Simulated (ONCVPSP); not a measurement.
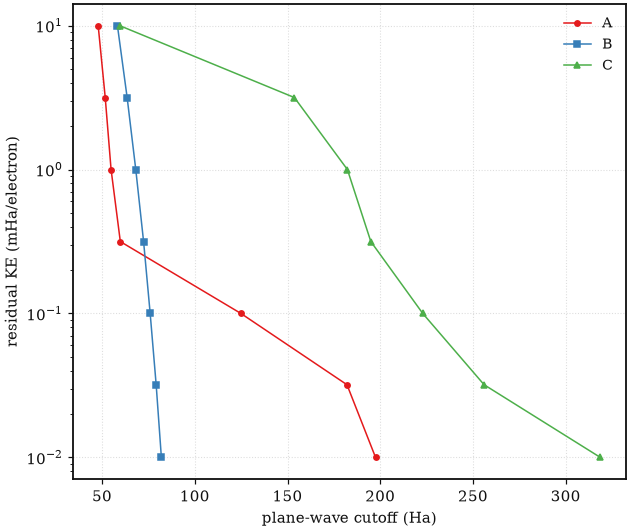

The residual kinetic energy of the 5f wave for 3 variants of one potential.

Base settings:

```yaml
element: nobelium (No)
generator: ONCVPSP 4.0.1
type: optimised norm-conserving Vanderbilt (ONCV)
functional: PBE
relativity: scalar-relativistic
frozen_core: [Xe] 4f14 5d10 6s2
valence_charge: 22
reference_configuration: 5f14 6p6 7s2
partial_waves: 7s: rc 2.60 bohr, ncon 4, nbas 8, qcut 2.1 1/bohr, 2 projectors, debl 1.4 Ha; 6p: rc 1.65 bohr, ncon 3, nbas 7, qcut 4.7 1/bohr, 3 projectors, debl 1.4 Ha; d scattering state at 0.03 Ha: rc 2.45 bohr, ncon 4, nbas 7, qcut 3.8 1/bohr, 1 projector; 5f: rc 1.35 bohr, ncon 4, nbas 9, qcut 13 1/bohr, local
local_potential: the f channel
core_correction: none
```

In the d channel the program set the typed energies aside and used 0.050 Ha.

Question: The variants differ in the scale factor on all qcut: 0.67, 0.83, 1.02. Which curve belongs to which value?

Answer: A: 0.83; B: 1.02; C: 0.67.

Question: What did the other tests of these runs give?

Answer: A: loose cutoff 55 Ha; bound ghosts flagged s; largest test error +154 meV. B: loose cutoff 68 Ha; bound ghosts flagged s, d; largest test error +166 meV. C: loose cutoff 182 Ha; bound ghosts flagged s; largest test error +130 meV. The loose cutoff is the first of the cutoffs at which the residual kinetic energy of the hardest occupied pseudo-wave falls to 1 and 0.1 mHa per electron.

Cost: 4 timed runs behind this took 6.3 to 6.6 s of wall time each, on one thread (processor not recorded).
